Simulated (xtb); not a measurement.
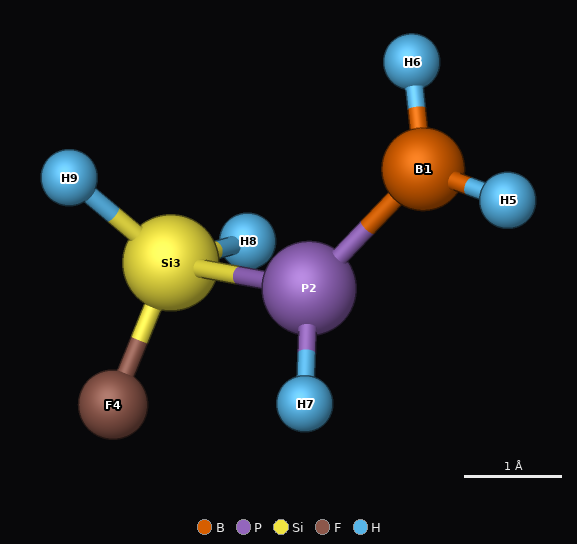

**Figure 1.** The structure (ball-and-stick view, seen at a tilt; atoms are numbered from 1 in the order of the input).

**Frequency calculation, with input and output: BSiPH₅F (charge +1) (part 1 of 2)**

BSiPH₅F, charge +1, multiplicity 2, computed with GFN2-xTB, ALPB solvent octanol (xtb 6.7.1).

The geometry was optimised with GFN2-xTB/ALPB(octanol) of charge +1.

**What the program printed**
```
* xtb version 6.7.1
   ID    Z sym.   atoms
    1    5 B      1
    2   15 P      2
    3   14 Si     3
    4    9 F      4
    5    1 H      5-9

           -------------------------------------------------
          |                Calculation Setup                |
           -------------------------------------------------

          program call               : xtb input.xyz --hess --dipole --alpb octanol -c 1 -u 1 --gfn 2
          coordinate file            : input.xyz
          omp threads                :                     1

           -------------------------------------------------
          |                 G F N 2 - x T B                 |
           -------------------------------------------------

      * Hamiltonian:
        H0-scaling (s, p, d)           1.850000    2.230000    2.230000
        zeta-weighting                 0.500000
      * Dispersion:
        s8                             2.700000
        a1                             0.520000
        a2                             5.000000
        s9                             5.000000
      * Repulsion:
        kExp                           1.500000    1.000000
        rExp                           1.000000
      * Coulomb:
        alpha                          2.000000
        third order                    shell-resolved
        anisotropic                    true
        a3                             3.000000
        a5                             4.000000
        cn-shift                       1.200000
        cn-exp                         4.000000
        max-rad                        5.000000

      * Solvation model:               ALPB
        Solvent                        octanol
        Parameter file                 internal GFN2-xTB/ALPB
        Dielectric constant                9.8629E+00
        Reference state                gsolv [1 M gas/solution]
        Free energy shift                  2.3397E-03 Eh       1.4682E+00 kcal/mol
        Temperature                        2.9815E+02 K
        Density                            8.3000E-01 kg/L
        Solvent mass                       1.3023E+02 g/mol
        Interaction kernel             P16
        Born radius scaling (c1)           1.5898E+00
        Born radii integrator          GBOBC
        Born offset                        0.0000E+00 a0       0.0000E+00 AA
        H-bond correction              true
        Ion screening                  false
        Surface tension                    1.0000E-05 Eh       1.5569E+01 dyn/cm
        Grid points                               230 per atom

          ...................................................
          :                      SETUP                      :
          :.................................................:
          :  # basis functions                  33          :
          :  # atomic orbitals                  31          :
          :  # shells                           15          :
          :  # electrons                        23          :
          :  max. iterations                   250          :
          :  Hamiltonian                  GFN2-xTB          :
          :  restarted?                      false          :
          :  GBSA solvation                   true          :
          :  PC potential                    false          :
          :  electronic temp.          300.0000000     K    :
          :  accuracy                    1.0000000          :
          :  -> integral cutoff          0.2500000E+02      :
          :  -> integral neglect         0.1000000E-07      :
          :  -> SCF convergence          0.1000000E-05 Eh   :
          :  -> wf. convergence          0.1000000E-03 e    :
          :  Broyden damping             0.4000000          :
          :  net charge                          1          :
          :  unpaired electrons                  1          :
          ...................................................

 iter      E             dE          RMSdq      gap      omega  full diag
   1    -12.4372408 -0.124372E+02  0.115E+01    2.81       0.0  T
   2    -12.4892169 -0.519760E-01  0.636E+00    2.80       1.0  T
   3    -12.4920925 -0.287565E-02  0.247E+00    2.86       1.0  T
   4    -12.4980084 -0.591587E-02  0.111E+00    3.23       1.0  T
   5    -12.4998271 -0.181868E-02  0.659E-01    3.03       1.0  T
   6    -12.5003485 -0.521408E-03  0.164E-01    3.08       1.0  T
   7    -12.5003521 -0.362035E-05  0.701E-02    3.06       1.0  T
   8    -12.5003508  0.132006E-05  0.361E-02    3.06       1.0  T
   9    -12.5003551 -0.430065E-05  0.165E-02    3.06       2.0  T
  10    -12.5003554 -0.297564E-06  0.798E-03    3.06       4.2  T
  11    -12.5003553  0.296746E-07  0.486E-03    3.06       6.9  T
  12    -12.5003554 -0.565289E-07  0.115E-03    3.06      28.9  T
  13    -12.5003554 -0.404998E-08  0.332E-04    3.06     100.3  T
  14    -12.5003554 -0.541492E-09  0.639E-05    3.06     521.5  T

   *** convergence criteria satisfied after 14 iterations ***

         #    Occupation            Energy/Eh            Energy/eV
      -------------------------------------------------------------
         1        2.0000           -0.9120009             -24.8168
       ...           ...                  ...                  ...
         6        2.0000           -0.5623513             -15.3024
         7        2.0000           -0.5548997             -15.0996
         8        2.0000           -0.5182120             -14.1013
         9        2.0000           -0.4939981             -13.4424
        10        2.0000           -0.4893509             -13.3159
        11        2.0000           -0.4718005             -12.8383
        12        1.0000           -0.4302193             -11.7069 (HOMO)
        13                         -0.3176262              -8.6430 (LUMO)
        14                         -0.2784195              -7.5762
        15                         -0.2644290              -7.1955
        16                         -0.2043164              -5.5597
        17                         -0.1773554              -4.8261
       ...                                ...                  ...
        31                          1.2433844              33.8342
      -------------------------------------------------------------
                  HL-Gap            0.1125931 Eh            3.0638 eV
             Fermi-level           -0.4124663 Eh          -11.2238 eV

 SCC (total)                   0 d,  0 h,  0 min,  0.005 sec
 SCC setup                      ...        0 min,  0.000 sec (  3.213%)
 Dispersion                     ...        0 min,  0.000 sec (  0.493%)
 classical contributions        ...        0 min,  0.000 sec (  0.115%)
 integral evaluation            ...        0 min,  0.001 sec ( 12.821%)
 iterations                     ...        0 min,  0.003 sec ( 59.268%)
 molecular gradient             ...        0 min,  0.001 sec ( 22.091%)
 printout                       ...        0 min,  0.000 sec (  1.790%)

         :::::::::::::::::::::::::::::::::::::::::::::::::::::
         ::                     SUMMARY                     ::
         :::::::::::::::::::::::::::::::::::::::::::::::::::::
         :: total energy             -12.415960582977 Eh    ::
         :: w/o Gsasa/hb/shift       -12.415181808410 Eh    ::
         :: gradient norm              0.000048143067 Eh/a0 ::
         :: HOMO-LUMO gap              3.063814280817 eV    ::
         ::.................................................::
         :: SCC energy               -12.500352091120 Eh    ::
         :: -> isotropic ES            0.135446210748 Eh    ::
         :: -> anisotropic ES         -0.012614930573 Eh    ::
         :: -> anisotropic XC          0.001053411634 Eh    ::
         :: -> dispersion             -0.004105791431 Eh    ::
         :: -> Gsolv                  -0.068516270575 Eh    ::
         ::    -> Gelec               -0.067737496008 Eh    ::
         ::    -> Gsasa               -0.001220491478 Eh    ::
         ::    -> Ghb                 -0.001897952464 Eh    ::
         ::    -> Gshift               0.002339669376 Eh    ::
         :: repulsion energy           0.084391508144 Eh    ::
         :: add. restraining           0.000000000000 Eh    ::
         :: total charge               1.000000000000 e     ::
         :::::::::::::::::::::::::::::::::::::::::::::::::::::

           -------------------------------------------------
          |                Numerical Hessian                |
           -------------------------------------------------
step length          :   0.00500
SCC accuracy         :   0.30000
Hessian scale factor :   1.00000
frozen atoms in %    :   0.00000    0
RMS gradient         :   0.00005
estimated CPU  time      0.00 min

writing file <hessian>, containing the non-mass-weighted Hessian matrix in atomic units (Eₕ/Bohr²).

 projected vibrational frequencies (cm⁻¹)
eigval :       -0.00    -0.00     0.00     0.00     0.00     0.00
eigval :       32.32    99.81   148.64   167.00   257.12   370.71
eigval :      431.26   505.01   601.76   673.02   676.51   715.09
eigval :      768.94   786.48   842.94  1124.95  2325.39  2368.70
eigval :     2384.98  2666.15  2720.94
           -------------------------------------------------
          |                Property Printout                |
           -------------------------------------------------

    * Orbital Energies and Occupations

         #    Occupation            Energy/Eh            Energy/eV
      -------------------------------------------------------------
         1        2.0000           -0.9120009             -24.8168
         2        2.0000           -0.7551394             -20.5484
         3        2.0000           -0.6931579             -18.8618
         4        2.0000           -0.5679953             -15.4559
         5        2.0000           -0.5674437             -15.4409
         6        2.0000           -0.5623514             -15.3024
         7        2.0000           -0.5548991             -15.0996
         8        2.0000           -0.5182117             -14.1013
         9        2.0000           -0.4939980             -13.4424
        10        2.0000           -0.4893504             -13.3159
        11        2.0000           -0.4718001             -12.8383
        12        1.0000           -0.4302189             -11.7069 (HOMO)
        13                         -0.3176254              -8.6430 (LUMO)
        14                         -0.2784193              -7.5762
        15                         -0.2644288              -7.1955
        16                         -0.2043163              -5.5597
        17                         -0.1773553              -4.8261
        18                         -0.1435766              -3.9069
        19                         -0.1258968              -3.4258
        20                         -0.1195425              -3.2529
        21                         -0.0218593              -0.5948
        22                         -0.0134042              -0.3647
        23                          0.0901941               2.4543
       ...                                ...                  ...
        31                          1.2433846              33.8342
      -------------------------------------------------------------
                  HL-Gap            0.1125935 Eh            3.0638 eV
             Fermi-level           -0.4124658 Eh          -11.2238 eV
```

The xtb run behind this (9 atoms in its input) took 0.19 s of wall time on one thread of Arm Neoverse V2. The command was `xtb input.xyz --hess --dipole --alpb octanol -c 1 -u 1 --gfn 2 | tee input.out`. The host was shared with other jobs, which can slow a run.
